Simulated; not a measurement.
# MgH₂: infrared lines

MgH₂ in the trigonal space group P3̄m1, a = 2.967 Å and c = 4.184 Å. Zone-centre modes computed with LDA by linear response. Each line is drawn with a width of 12 cm⁻¹, chosen for the plot; the lines are those of transverse modes, and the longitudinal ones of polar modes lie higher.

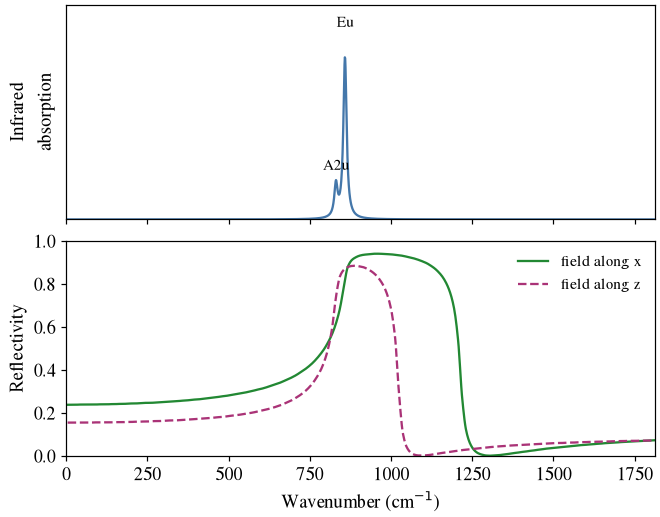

## Read from the plot

1. At which wavenumber is the strongest infrared line?
2. How many lines does the infrared spectrum show, counting those above 3 % of the strongest?

## Answers

1. 858.4 cm⁻¹.
2. Two, although there are 6 optical modes at the zone centre.

With the field along x more than 80 % of the light is reflected from about 855 to 1170 cm⁻¹: the reststrahlen band. The reflectivity treats each mode as an oscillator whose damping is assumed to be 2 % of its frequency.

This is a hypothetical crystal: its structure was drawn up for calculations, not measured.

Cost of the run (DFPT phonons, LDA, MgH2, 3 atoms, k-mesh 9×9×6, cutoff 420 eV): 12 s of wall time on 4 threads of Arm Neoverse V1, shared host.
